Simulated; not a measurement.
# Simulated STM of Co(0001)-(√3×√3)R30°-Te, hcp site, part 3 of 3

Wanted: filled- and empty-state images of Co(0001)-(√3×√3)R30°-Te, hcp site.

Plane-wave DFT, PBE-D3(BJ), built-in PAW (the session's first sound run).

So far. Step 2 (Relaxing the slab): The work function of the upper face is 4.49 eV.

## 3. Images and spectra (continued)

Level of this step: plane-wave DFT, PBE-D3(BJ), built-in PAW; Tersoff-Hamann images.

Site moment by atom:

| atom | site moment (μB) |
| --- | --- |
| Co1 | 1.82 |
| Co2 | 1.82 |
| Co3 | 1.82 |
| Co4 | 1.74 |
| Co5 | 1.74 |
| Co6 | 1.74 |
| Co7 | 1.62 |
| Co8 | 1.62 |
| Co9 | 1.69 |
| Co10 | 1.56 |
| Co11 | 1.56 |
| Co12 | 1.56 |
| Te13 | -0.03 |

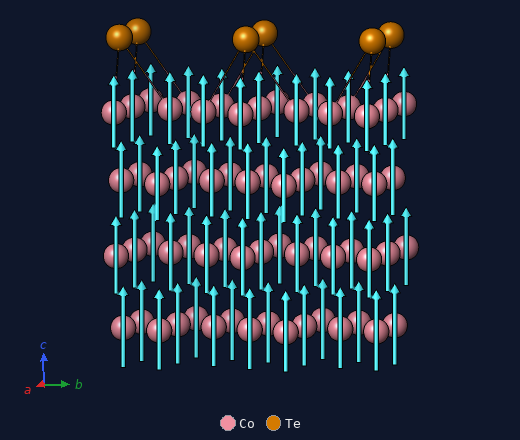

Site moment as arrows, the longest 1.82 μB. Up and down stand for the sign. Arrows give size and sign along the axis of quantisation, drawn up and down the page. Bonds to atoms that aren't drawn are left out. 2×2×1 cells are drawn. Some periodic images of atoms are drawn too.

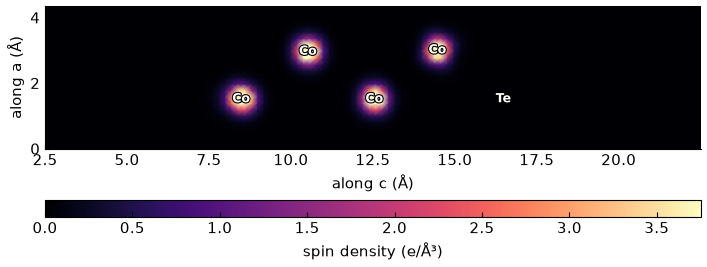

Spin density in the ca plane at fractional y = 0.000, with atoms of Co and Te within 0.2 Å of it. The map starts off the cell's origin, so that atoms lie inside it. The far vacuum is left out of the map.

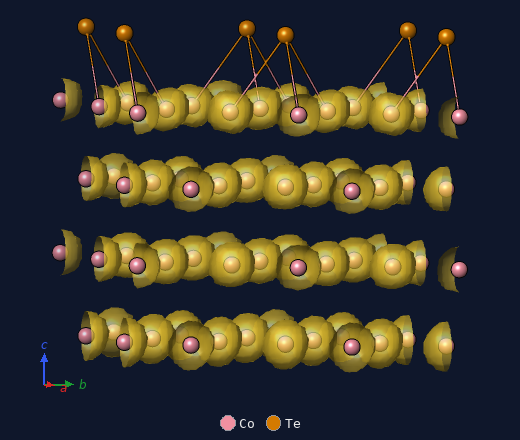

Surface of spin density = 0.46 e/Å³, which holds about 70 % of the integral of its size. 2×2×1 cells are drawn. Bonds to atoms that aren't drawn are left out.

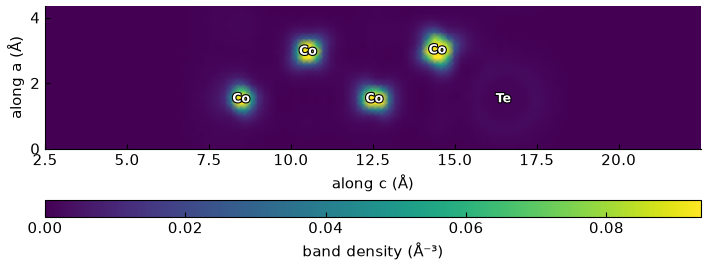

Band density in the ca plane at fractional y = 0.000, with atoms of Co and Te within 0.2 Å of it. The map starts off the cell's origin, so that atoms lie inside it. The far vacuum is left out of the map.

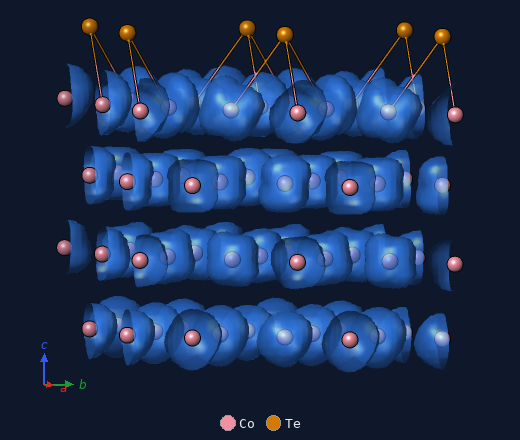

Surface of band density = 0.0051 Å⁻³, which holds about 70 % of the integral of its size. 2×2×1 cells are drawn. Bonds to atoms that aren't drawn are left out.

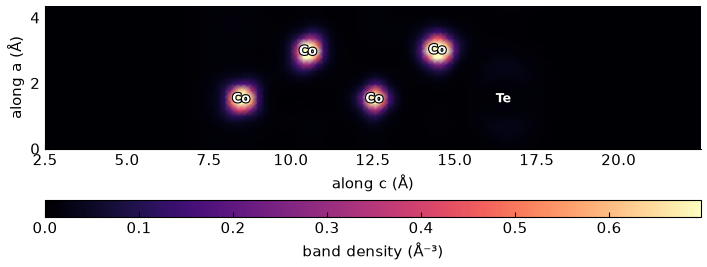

Band density in the ca plane at fractional y = 0.000, with atoms of Co and Te within 0.2 Å of it. The map starts off the cell's origin, so that atoms lie inside it. The far vacuum is left out of the map.

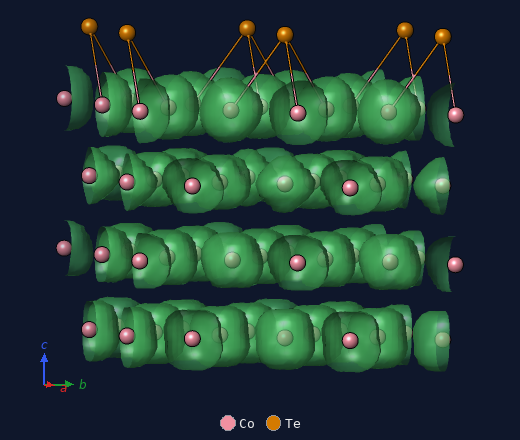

Surface of band density = 0.033 Å⁻³, which holds about 70 % of the integral of its size. 2×2×1 cells are drawn. Bonds to atoms that aren't drawn are left out.

By hand: a state at energy E under a flat barrier decays with κ = 0.512 √(barrier in eV) Å⁻¹. For the window at +0.05 V the mean barrier is 4.49 − (+0.03) = 4.47 eV, so κ = 1.08 Å⁻¹ for states at the zone centre; the fit gives 1.09 Å⁻¹. The two agree.

Over the biases and setpoints the corrugation runs from 0.12 to 0.55 Å.

## 4. The same run with other settings

A run with a changed input: it repeats the earlier run that gave the images with kpoints.mp_grid.grid from [18, 18, 1] to [4, 4, 1]; its output block differs too.

Contents of input.yaml:

```yaml
crystal:
  lattice:
    - [4.347447527, 0.0, 0.0]
    - [2.1737237635, 3.765, 0.0]
    - [0.0, 0.0, 25.3758277229]
  atoms:
    - { symbol: Co, position: [0.0, 0.3333333333, 0.334964443], spin: 1.7 }
    - { symbol: Co, position: [0.3333333333, 0.6666666667, 0.334964443], spin: 1.7 }
    - { symbol: Co, position: [0.6666666667, 0.0, 0.334964443], spin: 1.7 }
    - { symbol: Co, position: [-1.7e-09, 0.0, 0.4151829101], spin: 1.7 }
    - { symbol: Co, position: [0.333333335, 0.3333333317, 0.4151829101], spin: 1.7 }
    - { symbol: Co, position: [0.6666666667, 0.6666666683, 0.4151829101], spin: 1.7 }
    - { symbol: Co, position: [0.0, 0.3333333333, 0.4938397592], spin: 1.7 }
    - { symbol: Co, position: [0.3333333333, 0.6666666667, 0.4938397592], spin: 1.7 }
    - { symbol: Co, position: [0.6666666667, 0.0, 0.4950801442], spin: 1.7 }
    - { symbol: Co, position: [0.0095045224, 0.0, 0.5709526476], spin: 1.7 }
    - { symbol: Co, position: [0.3238288109, 0.3428378557, 0.5709526476], spin: 1.7 }
    - { symbol: Co, position: [0.6666666667, 0.6571621443, 0.5709526476], spin: 1.7 }
    - { symbol: Te, position: [0.6666666667, 1.0, 0.6501495053] }
magnetization:
  spin_polarized: true
kpoints:
  mp_grid: { grid: [4, 4, 1] }
hamiltonian:
  xc: pbe
  dispersion: d3bj
scf:
  occupations: { method: fermi_dirac, width: 0.05 }
  convergence: { dr2_threshold: 1.0e-09 }
  n_extra_bands: 26
efield:
  axis: 3
  dipole_correction: true
  ramp_position: 0.97
  ramp_width: 0.06
output:
  band_densities: [{ e_range: [-0.4, 0] }, { e_range: [0, 0.4] }]
  write_potential: true
  write_density: true
  volumetric_format: npy
```

On the command line:

```console
dft run input.yaml --threads 8 --pin off --max-ram 12288MiB --backend cpu --events-out ev --progress --plain --runs-dir out
```

Numbers of over 12 decimals in the logs are rounded to 6 here.

The log of the run:

```text
[...]
Crystal: 13 atoms, lattice volume = 415.355 Å³
Basis set: ecut = 420 eV, 8143 PW (Γ)
Bands: 136, of which v1, the nominal top of the filled ones, is band 110 counted from 1 (109 counted from 0)
Symmetry: 6 space group operations
k-points: 4 of 16 (time reversal used)
[...]
Starting moments: Σ|m| = 20.4 μB on 12 of 13 sites
[...]
SCF iter   1: F=—  HF=-68489.046679 eV  |F-HF|=—  |Δ(HF+E_count)|=         —  Δρ=4.68e-2 (↑1.85e-2 ↓4.68e-2)  dr2=3.95e1  dr2_m=2.78e0  M=20.515 μB ∫|m|=21.360 μB  β_m=1.00  ethr=3.10e-3  p=-0.000 e·Å  D=-1.25e-6 V/Å  ΔV_dip=0.00 eV  dr2_dipole=5.49e0  V_vac-E_F(+/−)=7.19/7.19 eV  ⟨swp⟩=9.6  Hψ=5617  notcnv=0  defer=17
[...]
SCF iter  19: F=-68495.067536 eV  HF=-68495.067536 eV  |F-HF|=5.82e-10  |Δ(HF+E_count)|=  4.37e-10  Δρ=1.10e-7 (↑7.21e-8 ↓1.10e-7)  dr2=1.33e-10  dr2_m=6.76e-12  M=19.638 μB ∫|m|=21.805 μB  ethr=1.00e-12  p=0.048 e·Å  D=2.10e-2 V/Å  ΔV_dip=-0.53 eV  dr2_dipole=5.76e-12  V_vac-E_F(+/−)=4.45/4.99 eV  ⟨swp⟩=11.4  Hψ=3989  notcnv=0
SCF 1 converged in 19 iterations: F = -68495.067536 eV  dr2 = 1.33e-10
[...]
SCF converged after 19 iterations
Magnetization: 19.6376 μB (119.8188 up, 100.1812 down)
Absolute magnetization: 21.8134 μB (∫|ρ↑−ρ↓|, with the PAW one-centre terms)
[...]
Per-site moments (μB) at R_I (Å): [(1.819978, 1.030734), (1.819978, 1.030734), (1.816543, 1.030734), (1.787653, 1.017461), (1.787653, 1.017461), (1.787653, 1.017461), (1.654254, 0.999488), (1.654254, 0.999488), (1.726535, 1.004366), (1.572300, 0.999488), (1.572300, 0.999488), (1.572300, 0.999488), (-0.045630, 1.032102)]
Free energy (F): -68495.067536 eV
[...]
Internal energy: -68494.956905 eV  (E = F + TS)
E sigma→0 (E₀):  -68495.012221 eV
Entropy (-TS):   -0.110631 eV (-8.510 meV/atom)
Fermi energy:    3.748644 eV
Dipole field:    D = 0.020997 V/Å  (p = 0.048196 e·Å, saw-weighted, corrected)
Work function:   Φ+ = 4.4526 eV   Φ− = 4.9854 eV
[...]
--- Band table (eV; the first three rows and the last of 8) ---
  k-point 0 ↑: bands = [... 106 lower, 2.4482, 2.4533, 2.5628, 2.5628, 2.6811, 2.6811, 2.8349, 2.8349, ... 22 higher]
  k-point 1 ↑: bands = [... 106 lower, 2.4251, 2.5740, 2.6051, 2.6646, 2.6915, 2.7547, 2.8941, 2.9059, ... 22 higher]
  k-point 2 ↑: bands = [... 106 lower, 2.6409, 2.6560, 2.7229, 2.7695, 2.8047, 2.8552, 2.9798, 3.0158, ... 22 higher]
  k-point 3 ↓: bands = [... 106 lower, 4.3740, 4.3774, 4.5133, 4.5179, 4.6114, 4.6812, 4.7030, 4.7298, ... 22 higher]
--- Band densities, each state counted as filled ---
  window                                       electrons  max residual (eV)  cut levels
  e_range: [-0.4, 0]                 1.562500 + 4.250000             2.0e-6           0
  e_range: [0, 0.4]                  1.625000 + 4.250000             4.7e-6           0
```

Wall time 20 s (8 threads of Intel Xeon Platinum 8175M at 2.50GHz (Skylake/Cascade Lake), shared host); peak memory 2.1 GiB.

```
                                                   quantity  this run  earlier run  difference
                             work function, upper face (eV)     4.453        4.492      -0.040
                             work function, lower face (eV)     4.985        4.972       0.013
                              dipole along the normal (e·Å)   0.04820      0.04340      0.0048
                                          total moment (μB)     19.64        19.42        0.22
                             decay constant at -0.4 V (Å⁻¹)     1.214        1.184       0.030
               corrugation at -0.4 V, setpoint from 3 Å (Å)    0.4167       0.3479       0.069
corrugation at -0.4 V, setpoint from 3 Å, polarised tip (Å)    0.3809       0.3107       0.070
                             decay constant at +0.4 V (Å⁻¹)     1.133        1.143     -0.0097
               corrugation at +0.4 V, setpoint from 3 Å (Å)    0.4667       0.5540      -0.087
```

What moves beyond 0.01 in its unit (for the dipole 0.5 % and 5e-5 e·Å, for corrugations under 0.1 Å a tenth of their size): dipole along the normal (+0.0048 e·Å), total moment (+0.217 μB), corrugation at +0.4 V, setpoint from 3 Å (-0.0873 Å), corrugation at -0.4 V, setpoint from 3 Å, polarised tip (+0.0703 Å) and corrugation at -0.4 V, setpoint from 3 Å (+0.0688 Å), among others.

The change shows in the results, which are not taken further.

## 5. Varying the input: scf.n_extra_bands = 16

Another changed input: it repeats the earlier run that gave the images with scf.n_extra_bands from 26 to 16; its output block differs too.

input.yaml, as its differences from that of step 4:

```diff
@@ -22,3 +22,3 @@
 kpoints:
-  mp_grid: { grid: [4, 4, 1] }
+  mp_grid: { grid: [18, 18, 1] }
 hamiltonian:
@@ -29,3 +29,3 @@
   convergence: { dr2_threshold: 1.0e-09 }
-  n_extra_bands: 26
+  n_extra_bands: 16
 efield:
```

The log of the run:

```text
[...]
Crystal: 13 atoms, lattice volume = 415.355 Å³
Basis set: ecut = 420 eV, 8143 PW (Γ)
Bands: 126, of which v1, the nominal top of the filled ones, is band 110 counted from 1 (109 counted from 0)
Symmetry: 6 space group operations
k-points: 37 of 324 (time reversal used)
[...]
Starting moments: Σ|m| = 20.4 μB on 12 of 13 sites
[...]
SCF iter   1: F=—  HF=-68486.062438 eV  |F-HF|=—  |Δ(HF+E_count)|=         —  Δρ=3.79e-2 (↑1.87e-2 ↓3.79e-2)  dr2=3.85e1  dr2_m=2.28e0  M=20.175 μB ∫|m|=21.052 μB  β_m=1.00  ethr=3.10e-3  p=-0.000 e·Å  D=-1.25e-6 V/Å  ΔV_dip=0.00 eV  dr2_dipole=5.59e0  V_vac-E_F(+/−)=7.02/7.02 eV  ⟨swp⟩=7.9  Hψ=46880  notcnv=0
[...]
SCF iter  18: F=-68495.089064 eV  HF=-68495.089064 eV  |F-HF|=9.17e-10  |Δ(HF+E_count)|=  2.91e-11  Δρ=1.25e-7 (↑6.64e-8 ↓1.25e-7)  dr2=1.76e-10  dr2_m=1.13e-11  M=19.421 μB ∫|m|=21.499 μB  ethr=1.00e-12  p=0.043 e·Å  D=1.89e-2 V/Å  ΔV_dip=-0.48 eV  dr2_dipole=1.09e-11  V_vac-E_F(+/−)=4.49/4.97 eV  ⟨swp⟩=5.8  Hψ=30823  notcnv=0
SCF 1 converged in 18 iterations: F = -68495.089064 eV  dr2 = 1.76e-10
[...]
SCF converged after 18 iterations
Magnetization: 19.4208 μB (119.7104 up, 100.2896 down)
Absolute magnetization: 21.5075 μB (∫|ρ↑−ρ↓|, with the PAW one-centre terms)
[...]
Per-site moments (μB) at R_I (Å): [(1.822509, 1.030734), (1.822509, 1.030734), (1.824290, 1.030734), (1.738137, 1.017461), (1.738137, 1.017461), (1.738137, 1.017461), (1.623263, 0.999488), (1.623263, 0.999488), (1.693585, 1.004366), (1.562148, 0.999488), (1.562148, 0.999488), (1.562148, 0.999488), (-0.027949, 1.032102)]
Free energy (F): -68495.089064 eV
[...]
Internal energy: -68494.981403 eV  (E = F + TS)
E sigma→0 (E₀):  -68495.035233 eV
Entropy (-TS):   -0.107660 eV (-8.282 meV/atom)
Fermi energy:    3.742343 eV
Dipole field:    D = 0.018911 V/Å  (p = 0.043409 e·Å, saw-weighted, corrected)
Work function:   Φ+ = 4.4924 eV   Φ− = 4.9723 eV
[...]
--- Band table (eV; the first three rows and the last of 74) ---
  k-point 0 ↑: bands = [... 106 lower, 2.4309, 2.4350, 2.5622, 2.5622, 2.6669, 2.6669, 2.8322, 2.8322, ... 12 higher]
  k-point 1 ↑: bands = [... 106 lower, 2.4328, 2.4383, 2.5681, 2.5715, 2.6325, 2.6674, 2.8348, 2.8404, ... 12 higher]
  k-point 2 ↑: bands = [... 106 lower, 2.4233, 2.4586, 2.5256, 2.5890, 2.5935, 2.6698, 2.8413, 2.8478, ... 12 higher]
  k-point 36 ↓: bands = [... 106 lower, 4.3480, 4.3480, 4.4277, 4.4407, 4.4407, 4.5568, 4.5568, 4.5689, ... 12 higher]
--- Band densities, each state counted as filled ---
  window                                       electrons  max residual (eV)  cut levels
  e_range: [-0.4, 0]                 1.379630 + 4.250000             5.4e-6           0
  e_range: [0, 0.4]                  1.469136 + 4.472222             4.4e-6           0
```

The job ended after 3 min (8 threads; peak memory 5.2 GiB; 23 min of CPU time).

This step gave:

* dipole along the normal: 0.04341 e·Å
* step between the vacuum levels: -0.4799 eV

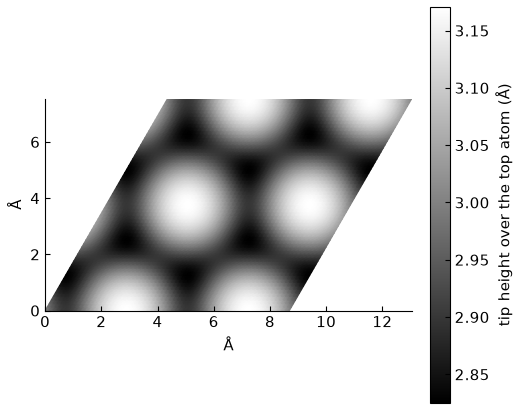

Tip height over the top atom over a1 and a2. Constant current at the density 6.749e-05 e/Å^3, sample bias -0.4 V. The cell is repeated, with its origin at the lower left corner.

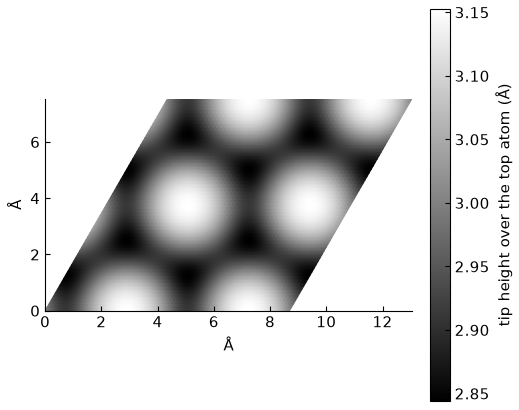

Tip height over the top atom over a1 and a2. Constant current at the density 7.666e-05 e/Å^3, sample bias -0.4 V, tip polarisation 0.4 along the up spin. The cell is repeated, with its origin at the lower left corner.

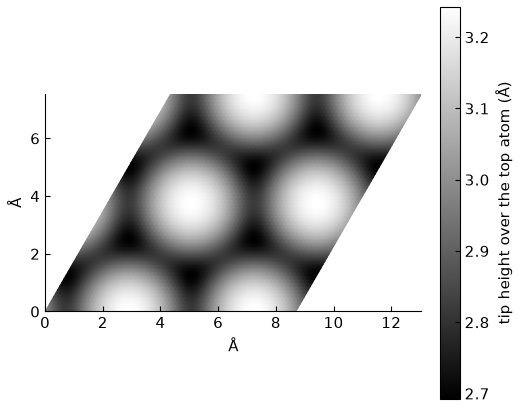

Tip height over the top atom over a1 and a2. Constant current at the density 7.288e-05 e/Å^3, sample bias +0.4 V. The cell is repeated, with its origin at the lower left corner.

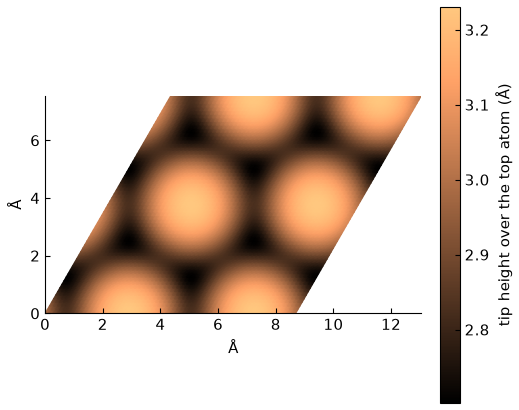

Tip height over the top atom over a1 and a2. Constant current at the density 8.507e-05 e/Å^3, sample bias +0.4 V, tip polarisation 0.4 along the up spin. The cell is repeated, with its origin at the lower left corner.

```csv
quantity,this run,earlier run,difference
"work function, upper face (eV)",4.492,4.492,-3.7e-5
"work function, lower face (eV)",4.972,4.972,7.8e-5
dipole along the normal (e·Å),0.04341,0.04340,1.0e-5
total moment (μB),19.42,19.42,-9.8e-7
decay constant at -0.4 V (Å⁻¹),1.184,1.184,1.1e-7
"corrugation at -0.4 V, setpoint from 3 Å (Å)",0.3479,0.3479,2.1e-7
"corrugation at -0.4 V, setpoint from 3 Å, polarised tip (Å)",0.3107,0.3107,2.2e-7
decay constant at +0.4 V (Å⁻¹),1.143,1.143,1.6e-6
"corrugation at +0.4 V, setpoint from 3 Å (Å)",0.5540,0.5540,3.9e-7
```

Nothing in the table moves by 0.01 in its unit (for the dipole 0.5 % and 5e-5 e·Å).

## 6. Results

| Item | Value |
| --- | --- |
| work function | 4.49 eV |
| filled states, sample bias -0.05 V, setpoint the mean density at 3 Å | corrugation 0.48 Å, highest over Te |
| filled states, sample bias -0.05 V, setpoint the mean density at 4.5 Å | corrugation 0.17 Å, highest over Te |
| filled states, sample bias -0.4 V, setpoint the mean density at 3 Å | corrugation 0.35 Å, highest over Te |
| filled states, sample bias -0.4 V, setpoint the mean density at 4.5 Å | corrugation 0.13 Å, highest over Te |
| filled states, sample bias -1.2 V, setpoint the mean density at 3 Å | corrugation 0.42 Å, highest over Te |
| filled states, sample bias -1.2 V, setpoint the mean density at 4.5 Å | corrugation 0.16 Å, highest over Te |
| empty states, sample bias +0.05 V, setpoint the mean density at 3 Å | corrugation 0.39 Å, highest over Te |
| empty states, sample bias +0.05 V, setpoint the mean density at 4.5 Å | corrugation 0.12 Å, highest over Te |
| empty states, sample bias +0.4 V, setpoint the mean density at 3 Å | corrugation 0.55 Å, highest over Te |
| empty states, sample bias +0.4 V, setpoint the mean density at 4.5 Å | corrugation 0.21 Å, highest over Te |
| empty states, sample bias +1.2 V, setpoint the mean density at 3 Å | corrugation 0.39 Å, highest over Te |
| empty states, sample bias +1.2 V, setpoint the mean density at 4.5 Å | corrugation 0.13 Å, highest over Te |

What this shows: The bright spots lie over Te in the filled states and over Te in the empty states, with corrugations from 0.12 to 0.55 Å. Between 3 and 5 Å the density falls as exp(−2κz) with κ from 1.09 to 1.22 Å⁻¹, so the current drops by a factor of 8.8 to 11 per ångström. A spin-polarised tip changes the corrugation; over all biases run the largest change is from 0.39 to 0.45 Å. Windows of 0.1 eV or less hold few states of the mesh, so their images are sensitive to sampling. The Tersoff-Hamann model takes an s-wave tip and leaves out forces between tip and sample. The in-plane cell was held at the value typed in, not relaxed. The magnetic order is the one reached from the typed start; other orders were not compared. Spin-orbit coupling is left out, which matters for the bands of elements this heavy.

[Logs are printed without paths, hosts, clocks, repeated set-up lines and the standing remarks that a program may print on its own settings, such as how far it seeks lower states.]

[Hosts, paths, dates, database ids (printed as entryN), source tags and the programs' standing remarks are cut or masked in the printed files.]
